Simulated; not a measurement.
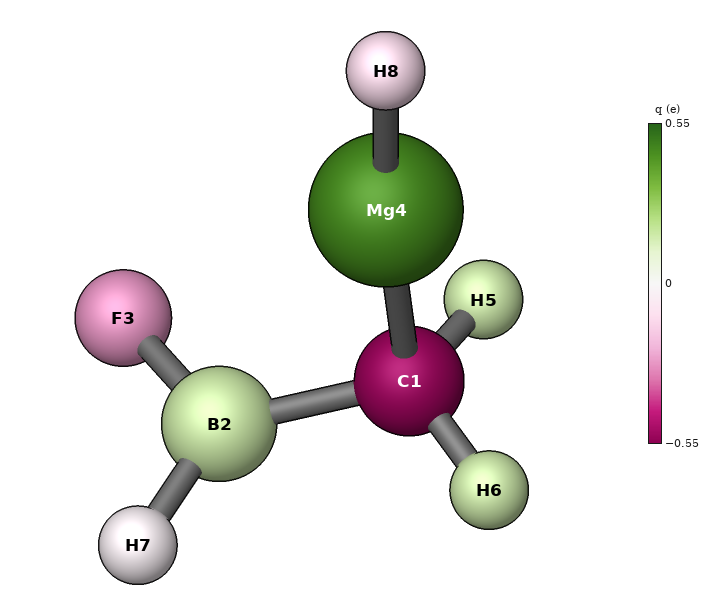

Atoms are coloured by their Mulliken charges. The geometry was computed by an optimisation with PBE0-D4/def2-TZVP. No frequency run is at hand to confirm it as a minimum. Level of theory: RKS PBE0-D4/def2-TZVP.

Which atom carries the highest charge (most positive or least negative)?

Answer. Mg4 (0.46 e).

And the lowest?

Answer. C1 (−0.52 e).

List the Mulliken charges.

```json
{"atom": "C1", "value (e)": "−0.52"}
{"atom": "B2", "value (e)": "0.16"}
{"atom": "F3", "value (e)": "−0.27"}
{"atom": "Mg4", "value (e)": "0.46"}
{"atom": "H5", "value (e)": "0.16"}
{"atom": "H6", "value (e)": "0.16"}
{"atom": "H7", "value (e)": "−0.03"}
{"atom": "H8", "value (e)": "−0.12"}
```

Mulliken values depend strongly on the basis set and can even reverse the polarity of a bond.

Run time: a run of the PBE0-D4/def2-TZVP calculation behind this (8 atoms in its input) took 37 s of wall time on 2 threads of Arm Neoverse V1. The host was shared, so the time is rough. The program was a development build.
